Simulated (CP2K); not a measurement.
# CH7AlSn (SMILES [CH3][AlH][SnH3]), step by step, part 3 of 4

CP2K 2026.2. Earlier steps stand in the parts before.

### 4 The triplet: a geometry optimisation at AM1 (run 3)

job.inp

```
&FORCE_EVAL
  METHOD QS
  &DFT
    CHARGE 0
    MULTIPLICITY 3
    LSD T
    &QS
      METHOD AM1
      EPS_DEFAULT 1.0E-10
      &SE
        &COULOMB
          CUTOFF [angstrom] 50
          RC_RANGE [angstrom] 0
        &END
        &EXCHANGE
          CUTOFF [angstrom] 50
          RC_RANGE [angstrom] 0
        &END
      &END
    &END
    &POISSON
      PERIODIC NONE
      POISSON_SOLVER ANALYTIC
    &END
    &SCF
      SCF_GUESS ATOMIC
      EPS_SCF 1.0E-06
      MAX_SCF 100
      ADDED_MOS 4
      &DIAGONALIZATION
        ALGORITHM STANDARD
      &END
      &MIXING
        METHOD DIRECT_P_MIXING
        ALPHA 0.4
      &END
    &END
    &PRINT
      &MOMENTS
        PERIODIC F
        REFERENCE COM
        MAX_MOMENT 1
      &END
      &MULLIKEN OFF
      &END
      &HIRSHFELD OFF
      &END
    &END
  &END
  &SUBSYS
    &CELL
      ABC [angstrom] 20.6 20.9 20.6
      PERIODIC NONE
    &END
    &COORD
      C      8.754190    11.855245     9.241166
      Al    10.167768    10.793809     9.271740
      Sn    11.069388     9.619166    11.247633
      H      9.052302    12.879410     8.888636
      H      8.229073    11.978610    10.216802
      H      8.001548    11.473063     8.500341
      H     10.836145    10.620666     8.004886
      H     11.069284     8.020590    10.961041
      H     10.210960     9.900867    12.595115
      H     12.598452    10.105200    11.499450
    &END
  &END
&END
&MOTION
  &GEO_OPT
    OPTIMIZER BFGS
    MAX_ITER 100
    MAX_FORCE 4.5E-04
    RMS_FORCE 3.0E-04
  &END
  &PRINT
    &TRAJECTORY
      &EACH
        GEO_OPT 1
      &END
    &END
    &FORCES ON
      &EACH
        GEO_OPT 1
      &END
    &END
    &RESTART OFF
    &END
    &RESTART_HISTORY OFF
    &END
  &END
&END
&GLOBAL
  PROJECT job
  RUN_TYPE GEO_OPT
  PRINT_LEVEL LOW
&END
```

Started as:

```console
$ OMP_NUM_THREADS=1 cp2k.psmp -i job.inp > job.out 2>&1
```

Output:

```text
CP2K| version string:                                       CP2K version 2026.2
 CP2K| Input file name                                                   job.inp

 GLOBAL| Basis set file name                                           BASIS_SET
 GLOBAL| Potential file name                                           POTENTIAL
 GLOBAL| Coordinate file name                                      __STD_INPUT__
 GLOBAL| Method name                                                        CP2K
 GLOBAL| Project name                                                        job
 GLOBAL| Run type                                                        GEO_OPT
 GLOBAL| FFT library                                                       FFTW3
 GLOBAL| Diagonalization library                                       ScaLAPACK
 GLOBAL| Global print level                                                  LOW
 GLOBAL| Total number of message passing processes                             1
 GLOBAL| Number of threads for this process                                    1
 GLOBAL| CPU model name                                                  UNKNOWN

 GENERATE|  Preliminary Number of Bonds generated:                             0
 GENERATE|  Achieved consistency in connectivity generation.

                                   2008 - 2015

 SEMIEMPIRICAL|                             Coulomb Integral cutoff/taper values
 SEMIEMPIRICAL| Cutoff [a.u.]                                             94.486
 SEMIEMPIRICAL| Taper  [a.u.]                                             94.486
 SEMIEMPIRICAL| Range  [a.u.]                                              0.000

 SEMIEMPIRICAL|                            Exchange Integral cutoff/taper values
 SEMIEMPIRICAL| Cutoff [a.u.]                                             94.486
 SEMIEMPIRICAL| Taper  [a.u.]                                             94.486
 SEMIEMPIRICAL| Range  [a.u.]                                              0.000

 TOTAL NUMBERS AND MAXIMUM NUMBERS

  Total number of            - Atomic kinds:                                   4
                             - Atoms:                                         10
                             - Shell sets:                                    13
                             - Shells:                                        13
                             - Primitive Cartesian functions:                 78
                             - Cartesian basis functions:                     19
                             - Spherical basis functions:                     19

  Maximum angular momentum of the orbital basis functions:                     1

 SCF PARAMETERS         Density guess:                                    ATOMIC
                        --------------------------------------------------------
                        max_scf:                                             100
                        max_scf_history:                                       0
                        max_diis:                                              4
                        --------------------------------------------------------
                        eps_scf:                                        1.00E-06
                        eps_scf_history:                                0.00E+00
                        eps_diis:                                       1.00E-01
                        eps_eigval:                                     1.00E-05
                        --------------------------------------------------------
                        level_shift [a.u.]:                             0.000000
                        added MOs                                         4    4
                        --------------------------------------------------------
                        Mixing method:                           DIRECT_P_MIXING
                        --------------------------------------------------------
                        No outer SCF

 BFGS| Use rational function optimization for step estimation:                NO
 BFGS| Use model Hessian for initial guess:                                  YES
 BFGS| Restart Hessian:                                                       NO
 BFGS| Trust radius:                                                       0.472

 *******************************************************************************
 ***                     STARTING GEOMETRY OPTIMIZATION                      ***
 ***                                   BFGS                                  ***
 *******************************************************************************

 Extrapolation method: initial_guess

 Spin 1

 Number of electrons:                                                         10
 Number of occupied orbitals:                                                 10
 Number of molecular orbitals:                                                14

 Spin 2

 Number of electrons:                                                          8
 Number of occupied orbitals:                                                  8
 Number of molecular orbitals:                                                12

 Number of orbital functions:                                                 19
 Number of independent orbital functions:                                     19

 SCF WAVEFUNCTION OPTIMIZATION

[... 33 lines left out ...]
  Heat of formation [kcal/mol]:                                86.63766306479747
[... 76 lines left out ...]
 SE_DIPOLE| Moment [Debye]          1.21649849      -1.24721604       1.31421622
[... 77 lines left out ...]
  *** SCF run converged in    17 steps ***
[... 39 lines left out ...]
 OPT| Convergence limit for maximum gradient                        0.0004500000
[... 76 lines left out ...]
 OPT| Total energy [hartree]                                      -13.0111335483
[... 82 lines left out ...]
  Heat of formation [kcal/mol]:                                78.88873639537715
[... 33 lines left out ...]
 OPT| Convergence limit for RMS gradient                            0.0003000000
[... 75 lines left out ...]
 OPT| Maximum step size is converged                                          NO
[... 66 lines left out ...]
 SE_DIPOLE| Moment [a.u.]           0.56414359      -0.58991405       0.65967589
[... 58 lines left out ...]
  Step     Update method      Time    Convergence         Total energy    Change
[... 54 lines left out ...]
 OPT| RMS step size is converged                                              NO
[... 70 lines left out ...]
 SE_DIPOLE| Derivative [a.u.]       0.00000000       0.00000000       0.00000000
[... 79 lines left out ...]
  Total energy [eV]:                                         -354.12453071508736
[... 33 lines left out ...]
 OPT| Maximum gradient is converged                                           NO
[... 78 lines left out ...]
 OPT| Convergence limit for maximum step size                       0.0030000000
[... 66 lines left out ...]
 SE_DIPOLE| Dipole type                                             non-periodic
[... 32 lines left out ...]
 OPT| RMS gradient is converged                                               NO
[... 82 lines left out ...]
 OPT| Convergence limit for RMS step size                           0.0015000000
[... 63 lines left out ...]
 SE_DIPOLE| Moment [Debye]          1.32323336      -1.32015315       1.30951116
[... 70 lines left out ...]
  *** SCF run converged in    10 steps ***
[... 39 lines left out ...]
 OPT| Convergence limit for maximum gradient                        0.0004500000
[... 81 lines left out ...]
 SE_DIPOLE| Moment [Debye]         -0.69398092       2.46326717      -0.31489943
[... 73 lines left out ...]
  *** SCF run converged in    13 steps ***
[... 39 lines left out ...]
 OPT| Convergence limit for maximum gradient                        0.0004500000
[... 70 lines left out ...]
 OPT| Total energy [hartree]                                      -13.0540198645
[... 77 lines left out ...]
  Heat of formation [kcal/mol]:                                52.71840202545550
[... 33 lines left out ...]
 OPT| Convergence limit for RMS gradient                            0.0003000000
[... 73 lines left out ...]
 OPT| Maximum step size is converged                                          NO
[... 68 lines left out ...]
 SE_DIPOLE| Moment [a.u.]          -0.28288691       0.98081801      -0.12163324
[... 58 lines left out ...]
  Step     Update method      Time    Convergence         Total energy    Change
[... 50 lines left out ...]
 OPT| RMS step size is converged                                              NO
[... 66 lines left out ...]
 SE_DIPOLE| Derivative [a.u.]       0.00000000       0.00000000       0.00000000
[... 80 lines left out ...]
  Total energy [eV]:                                         -355.21858075581935
[... 33 lines left out ...]
 OPT| Maximum gradient is converged                                          YES
[... 79 lines left out ...]
 OPT| Convergence limit for maximum step size                       0.0030000000
[... 67 lines left out ...]
 SE_DIPOLE| Dipole type                                             non-periodic
[... 32 lines left out ...]
 OPT| RMS gradient is converged                                              YES
[... 79 lines left out ...]
 OPT| Convergence limit for RMS step size                           0.0015000000
[... 65 lines left out ...]
 SE_DIPOLE| Moment [Debye]         -0.72105174       2.52098710      -0.26885328
[... 71 lines left out ...]
  *** SCF run converged in    11 steps ***
[... 39 lines left out ...]
 OPT| Convergence limit for maximum gradient                        0.0004500000
[... 66 lines left out ...]
 OPT| Total energy [hartree]                                      -13.0540501615
[... 72 lines left out ...]
  Heat of formation [kcal/mol]:                                52.70404212671414
[... 1 line left out ...]
 SE_DIPOLE| Dipole type                                             non-periodic
 SE_DIPOLE| Moment [a.u.]          -0.28204815       0.99235950      -0.10426000
 SE_DIPOLE| Moment [Debye]         -0.71689482       2.52232603      -0.26500246
 SE_DIPOLE| Derivative [a.u.]       0.00000000       0.00000000       0.00000000

 ENERGY| Total FORCE_EVAL ( QS ) energy [hartree]            -13.054050347999326

 OPT| **************************************************************************
 OPT| Step number                                                             77
 OPT| Optimization method                                                   BFGS
 OPT| Total energy [hartree]                                      -13.0540503480
 OPT| Effective energy change [hartree]                            -0.0000001865
 OPT| Predicted energy change [hartree]                            -0.0000001250
 OPT| Scaling factor                                                0.7679797906
 OPT| Step size                                                     0.0027494137
 OPT| Trust radius                                                  0.4724315332
 OPT| Decrease in energy                                                     YES
 OPT| Used time [s]                                                        0.038
 OPT|
 OPT| Maximum step size                                             0.0027494137
 OPT| Convergence limit for maximum step size                       0.0030000000
 OPT| Maximum step size is converged                                         YES
 OPT|
 OPT| RMS step size                                                 0.0013976554
 OPT| Convergence limit for RMS step size                           0.0015000000
 OPT| RMS step size is converged                                             YES
 OPT|
 OPT| Maximum gradient                                              0.0000544593
 OPT| Convergence limit for maximum gradient                        0.0004500000
 OPT| Maximum gradient is converged                                          YES
 OPT|
 OPT| RMS gradient                                                  0.0000254243
 OPT| Convergence limit for RMS gradient                            0.0003000000
 OPT| RMS gradient is converged                                              YES
 OPT| **************************************************************************
 OPT| Estimated peak process memory after this step [MiB]                    139

 *******************************************************************************
 ***                    GEOMETRY OPTIMIZATION COMPLETED                      ***
 *******************************************************************************

 write_final_structure: Optimization converged, writing XYZ file gladly:
  job-FINAL-1_77.xyz

 write_final_structure: Optimization converged, writing CIF file gladly:
  job-FINAL-1_77.cif

 write_final_structure: Done!

                    Reevaluating energy at the minimum

 Extrapolation method: ASPC

 Spin 1

 Number of electrons:                                                         10
 Number of occupied orbitals:                                                 10
 Number of molecular orbitals:                                                14

 Spin 2

 Number of electrons:                                                          8
 Number of occupied orbitals:                                                  8
 Number of molecular orbitals:                                                12

 Number of orbital functions:                                                 19
 Number of independent orbital functions:                                     19

 SCF WAVEFUNCTION OPTIMIZATION

  Step     Update method      Time    Convergence         Total energy    Change
  ------------------------------------------------------------------------------
     1 P_Mix/Diag. 0.40E+00    0.0     0.00022198       -13.0540497801 -1.31E+01
     2 P_Mix/Diag. 0.40E+00    0.0     0.00017510       -13.0540499251 -1.45E-07
     3 DIIS/Diag.  0.27E-04    0.0     0.00025935       -13.0540500432 -1.18E-07
     4 DIIS/Diag.  0.26E-05    0.0     0.00000629       -13.0540503474 -3.04E-07
     5 DIIS/Diag.  0.38E-05    0.0     0.00001651       -13.0540503465  8.43E-10
     6 DIIS/Diag.  0.79E-06    0.0     0.00000271       -13.0540503479 -1.41E-09
     7 DIIS/Diag.  0.46E-06    0.0     0.00000351       -13.0540503480 -3.62E-11
     8 DIIS/Diag.  0.22E-06    0.0     0.00000142       -13.0540503480 -1.68E-11
     9 DIIS/Diag.  0.12E-06    0.0     0.00000014       -13.0540503480 -2.41E-12

  *** SCF run converged in     9 steps ***

  Core-core repulsion energy [eV]:                            711.81279100091706
  Core Hamiltonian energy [eV]:                              -500.25618936104229
  Two-electron integral energy [eV]:                        -1133.55075308420464
  Electronic energy [eV]:                                   -1067.03156590314461

  Total energy [eV]:                                         -355.21877490222755

  Atomic reference energy [eV]:                               357.50423829775355
  Heat of formation [kcal/mol]:                                52.70404212631286

 SE_DIPOLE| Dipole type                                             non-periodic
 SE_DIPOLE| Moment [a.u.]          -0.28204890       0.99235741      -0.10425978
 SE_DIPOLE| Moment [Debye]         -0.71689673       2.52232070      -0.26500190
 SE_DIPOLE| Derivative [a.u.]       0.00000000       0.00000000       0.00000000

 ENERGY| Total FORCE_EVAL ( QS ) energy [hartree]            -13.054050347999532

 MEMORY| Estimated peak process memory [MiB]                                 139

 -------------------------------------------------------------------------------
 -                                                                             -
 -                                T I M I N G                                  -
 -                                                                             -
 -------------------------------------------------------------------------------
 SUBROUTINE                       CALLS  ASD         SELF TIME        TOTAL TIME
                                MAXIMUM       AVERAGE  MAXIMUM  AVERAGE  MAXIMUM
 CP2K                                 1  1.0    0.003    0.003    4.686    4.686
 cp_geo_opt                           1  2.0    0.000    0.000    4.677    4.677
 geoopt_bfgs                          1  3.0    0.016    0.016    4.676    4.676
 cp_eval_at                          79  4.0    0.011    0.011    4.534    4.534
 qs_forces                           78  5.0    0.006    0.006    4.490    4.490
 qs_energies                         79  6.0    0.003    0.003    4.305    4.305
 scf_env_do_scf                      79  7.0    0.003    0.003    4.020    4.020
 scf_env_do_scf_inner_loop         1321  8.0    0.069    0.069    4.017    4.017
 qs_scf_new_mos                    1321  9.0    0.015    0.015    2.865    2.865
 calculate_dm_sparse               2798 10.0    0.012    0.012    2.003    2.003
 cp_dbcsr_plus_fm_fm_t             2798 11.0    0.028    0.028    1.983    1.983
 dbcsr_multiply_generic            2798 12.0    0.084    0.084    1.493    1.493
 rebuild_ks_matrix                 1399  9.8    0.003    0.003    0.993    0.993
 build_se_fock_matrix              1399 10.8    0.016    0.016    0.991    0.991
 qs_ks_update_qs_env               1321  9.0    0.006    0.006    0.927    0.927
 -------------------------------------------------------------------------------

 -------------------------------------------------------------------------------
```

Run time: 5.1 s. Hardware: 1 thread of Arm Neoverse N1, shared host; peak memory 0.14 GiB.

Step by step:

```csv
step,energy from the first frame kept (eV),largest force (eV/Å)
1,0.0000,0.7245
5,-0.1399,0.3727
9,-0.1686,0.4835
13,-0.1931,0.0318
17,-0.1938,0.0403
21,-0.1977,0.1932
25,6.2358,32.0960
29,0.3605,5.2180
33,-0.3268,2.1366
37,-0.6607,0.7588
41,-0.5439,4.4539
45,-1.1482,0.6659
49,-1.2350,0.3648
53,-1.2529,0.0663
57,-1.2564,0.0494
61,-1.2594,0.0688
65,-1.2623,0.0360
69,-1.2626,0.0222
73,-1.2628,0.0150
77,-1.2629,0.0030
78,-1.2629,0.0030
```

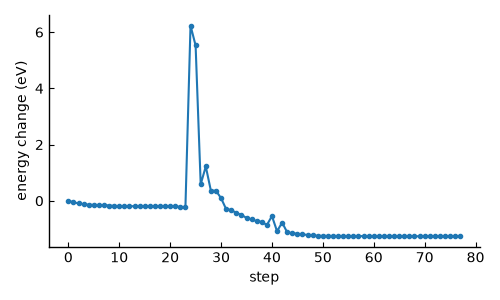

Energy along the run.

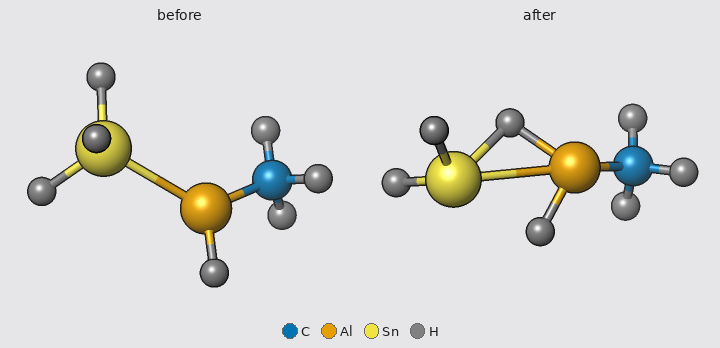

Before and after, at one scale.

After the run. Bond lengths: C1–Al2 1.773 Å, Al2–Sn3 2.585 Å, C1–H4 1.121 Å, C1–H5 1.117 Å, C1–H6 1.118 Å, Al2–H7 1.518 Å, Sn3–H8 1.626 Å, Al2–H9 1.615 Å, Sn3–H10 1.626 Å. Some angles: C1–Al2–Sn3 148.2°, C1–Al2–H7 118.6°, C1–Al2–H9 116.5°, Sn3–Al2–H7 54.6°, Sn3–Al2–H9 46.1°, Al2–C1–H4 109.7°, Al2–C1–H5 112.0°, Al2–C1–H6 112.7°, Al2–Sn3–H8 119.8°, Al2–Sn3–H10 112.4°.

(Part 3 of 4 ends here.)
